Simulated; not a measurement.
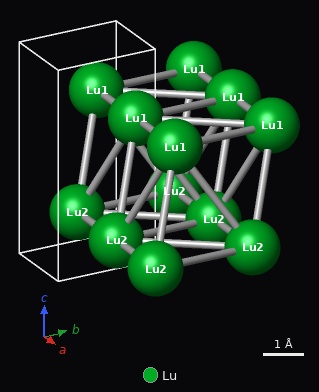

Starting structure of crystalline Lu (built on the hcp type). A ball-and-stick model of the cell of the calculation, repeated 3 × 2 × 1 with one cell outlined, seen slightly off an axis.

Case: volume 29.386 Å^3/atom.

Method: DFT HSE06, scalar-relativistic, plane waves, PAW.

Input file:
```yaml
crystal:
  lattice:
    - [3.5309930455, 0.0, 0.0]
    - [-1.7654965228, 3.0579296779, 0.0]
    - [0.0, 0.0, 5.4430626748]
  atoms:
    - { symbol: Lu, position: [0.3333333333, 0.6666666667, 0.75] }
    - { symbol: Lu, position: [0.6666666667, 0.3333333333, 0.25] }
basis:
  ecutwfc: 600
  ecutrho_ratio: 5
kpoints:
  mp_grid: { grid: [8, 8, 4] }
hamiltonian:
  xc: hse06
scf:
  occupations: { method: gaussian, width: 0.05 }
output:
  forces: true
  stress: true
  eigenvalues: true
relax:
  f_tol: 0.01
  max_steps: 40
  cell: { stress_tol: 0.1, fix: [volume] }
```

> What does the optimiser find from here?

The atoms keep their places relative to the cell (all moves are under 0.005 Å). The drawn cell changes at constant volume: a = b 3.531 → 3.517 Å (−0.4 %), c 5.443 → 5.485 Å (+0.8 %). Among the contacts that change: Lu1–Lu1 3.531 → 3.517 Å, Lu1–Lu2 3.400 → 3.413 Å. The space group stays P6_3/mmc (No. 194). After 2 accepted moves (3 points after the start) the energy has fallen by 1.6 meV per cell of the calculation. All forces vanish by symmetry, so only the cell relaxes. Pressure: 1.47 GPa at the start and 1.52 GPa at the end. The SCF was repeated once at an unchanged geometry on a basis and grid sized afresh for the cell, which shifted the energy by less than 0.05 meV per cell of the calculation at most. The run took of the order of 10 core-minutes on a shared host.

History of the run:

| step | E − E(0), meV/atom | pressure, GPa | note |
| --- | --- | --- | --- |
| 0 | 0.00 | 1.47 |  |
| 1 | -0.77 | 1.53 |  |
| 2 | -0.79 | 1.52 |  |
| 3 | -0.79 | 1.52 | same geometry, new basis |

Final geometry:

```xyz
2
Lattice="3.5174 0.0000 0.0000 -1.7587 3.0462 0.0000 0.0000 0.0000 5.4852" Properties=species:S:1:pos:R:3 pbc="T T T"
Lu    0.0000    2.0308    4.1139
Lu    1.7587    1.0154    1.3713
```
